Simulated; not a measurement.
# Breaking a chain at one bond: linear Pb chain

Runs of a linear Pb chain, by PBE; each point is a run of its own. Spin–orbit coupling is left out, which changes the bands of Pb strongly. Both spins are treated alike. The vertical scale is logarithmic.

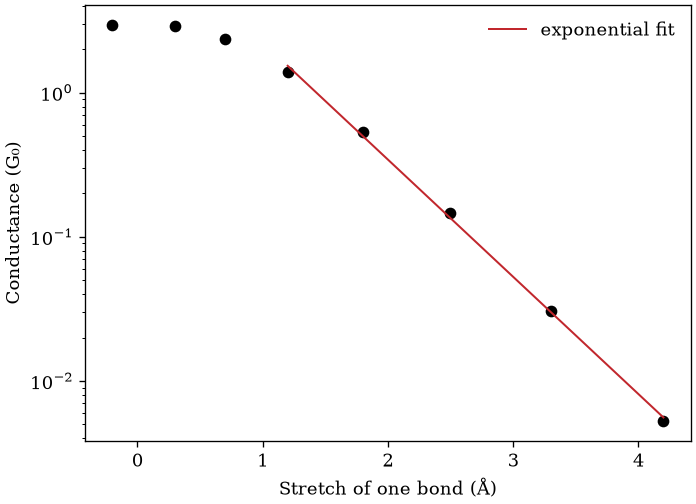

With the bond near its usual length the chain conducts 2.95 G₀; stretched by 4.2 Å it has 0.0053 G₀ left. Beyond 0.9 Å of stretch the conductance falls by a factor e for every 0.53 Å, which is a decay of β = 1.87 per Å.

Values given without a source come from calculations.

Wall times in the study that this comes from, which may hold more runs than are used here (SCF, transmission and DOS, PBE, Pb, 12 atoms, k-mesh 1×1×4, cutoff 420 eV): 8 runs, 25 to 28 s each, on 4 threads of Intel Xeon Platinum 8375C at 2.90GHz (Ice Lake), shared host.
